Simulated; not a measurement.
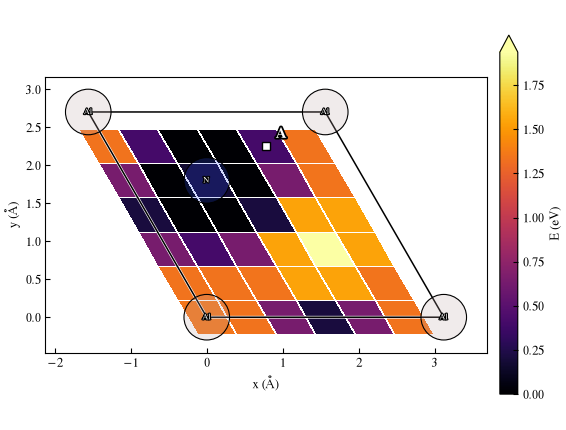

O on a two-dimensional sheet of AlN of the honeycomb type (8 atoms of substrate and one adsorbate in a 2 × 2 cell). O is moved over the surface cell; relaxed at each place: the height of the adsorbate's atoms; substrate rigid; the origin of the map has the adsorbate above Al1. Places are given modulo a cell vector. The map is drawn in real space over the plane of the surface. The grid has 6 × 6 points; 10 points were computed and 26 follow by symmetry. Places are given in fractions of the 1 × 1 surface cell. Energies: eV, counted from the lowest grid point. Energies and slopes of some neighbouring points disagree (a jump in structure or state, or too coarse a mesh). The magnetic moment jumps between some neighbouring points. Computed with DFT PBE+D3(BJ), scalar-relativistic, plane waves, PAW. Settings: cutoff 420 eV, k-mesh 6×6×1, gaussian smearing 0.05 eV, spin-polarised.

In the figure: one coloured cell a grid point, labelled circles for the atoms of the top layer, the outline of one cell of the plane, one colour for all values above the top of the scale, the point A.

**Is A at rest? If not, where is it pushed?**

A, at (4/6, 5/6) of the cell vectors, is not a stationary point. The computed force is 2.7 eV/Å in the plane, pointing down and left in the picture (components −2.4 and −1.4 eV/Å).

PAW datasets: the set soft_1.

The run behind this (9 atoms in its input) took 31 min (wall time) on one thread of Intel Xeon Platinum 8488C (Sapphire Rapids). Launch command: `dft run input.yaml --threads 1 --pin off --max-ram 3072MiB --backend cpu --events-out ev --progress --plain --runs-dir out`. The host was shared, and the program was a development build.
